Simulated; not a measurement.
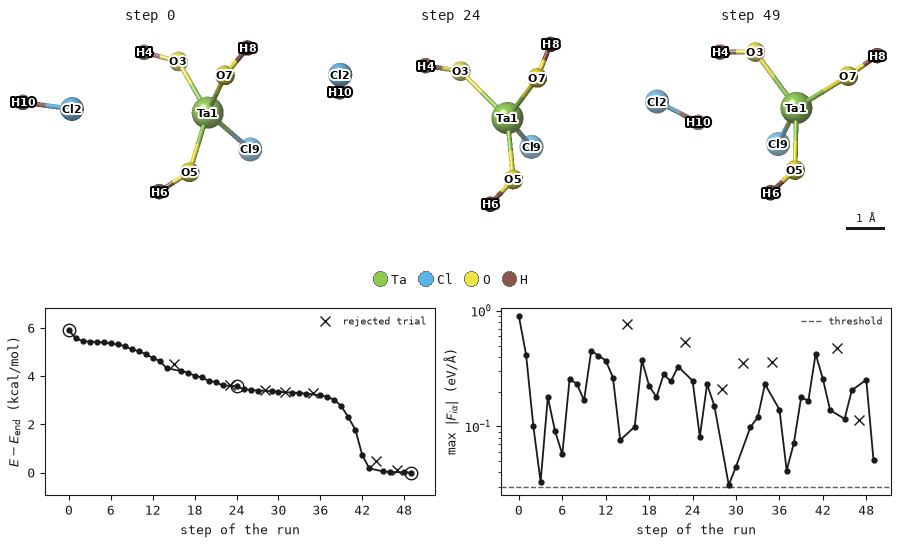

Frames of a relaxation of TaH$_{4}$O$_{3}$Cl$_{2}$ (multiplicity 2), marked on the history of the run. The picture is a ball-and-stick view, seen at a tilt.

The run was meant to prepare an end point of a later path (reaction) calculation, from a guessed geometry; whether the relaxed structure still is that end point isn't judged here.

The calculation used UKS PBE/def2-SVP. Set-up: collinear spin; force threshold 0.03 eV/Å; at most 50 steps.

What happens along the run?

The relaxation stopped without meeting its thresholds, so the last structure isn't shown to be converged. It used up its limit of 50 steps. H10 moves most after the best rigid fit: 2.60 Å. By element the largest moves are H 2.60 Å, Cl 1.95 Å, O 1.24 Å, Ta 0.49 Å. Some distances before and after: Ta1–Cl9 2.354 → 2.402 Å, Cl2–H10 1.342 → 1.325 Å, Ta1–O7 1.912 → 1.897 Å, O3–H4 0.975 → 0.982 Å. Among the angles between lasting bonds that change: Ta1–O7–H8 134.3° → 140.9°, Ta1–O5–H6 131.5° → 137.9°, Ta1–O3–H4 132.8° → 127.5°. Among other motions, groups turn about Ta1–O3 by about 55°. Over 42 accepted moves (49 points after the start) the energy falls by 5.90 kcal/mol. The largest force component goes from 0.9 to 0.051 eV/Å. The line search rejected the trial steps at points 15, 23, 28, 31, 35, 44, 47 of the run, counted from 0. The run took 2.2 min on 4 threads of Arm Neoverse V2, with other jobs on the host, peak memory 0.23 GiB. From step 0 to 24: H10 moves most (1.42 Å), energy −2.31 kcal/mol. From step 24 to 49: H10 moves most (1.65 Å), energy −3.59 kcal/mol.

```tsv
step	E − E(0), kcal/mol	largest force component, eV/Å	note
0	0.00	0.8955	
1	-0.33	0.4145	
2	-0.44	0.1000	
3	-0.47	0.0332	
4	-0.47	0.1789	
5	-0.50	0.0909	
6	-0.54	0.0575	
7	-0.58	0.2554	
8	-0.65	0.2344	
9	-0.79	0.1677	
10	-0.86	0.4498	
12	-1.14	0.3708	
14	-1.57	0.0762	
16	-1.68	0.0994	
18	-1.87	0.2243	
20	-2.09	0.2811	
22	-2.28	0.3290	
24	-2.31	0.2484	
26	-2.46	0.2312	
28	-2.49	0.2120	rejected
31	-2.53	0.3538	rejected
33	-2.60	0.1195	
35	-2.61	0.3594	rejected
37	-2.76	0.0416	
39	-3.14	0.1785	
41	-4.11	0.4230	
43	-5.72	0.1385	
45	-5.85	0.1161	
47	-5.80	0.1130	rejected
49	-5.90	0.0510
```

Limits of the set-up: the start holds two separate molecules, 2.7 Å apart at their closest, whose relative position is a soft coordinate and is computed without a dispersion correction.
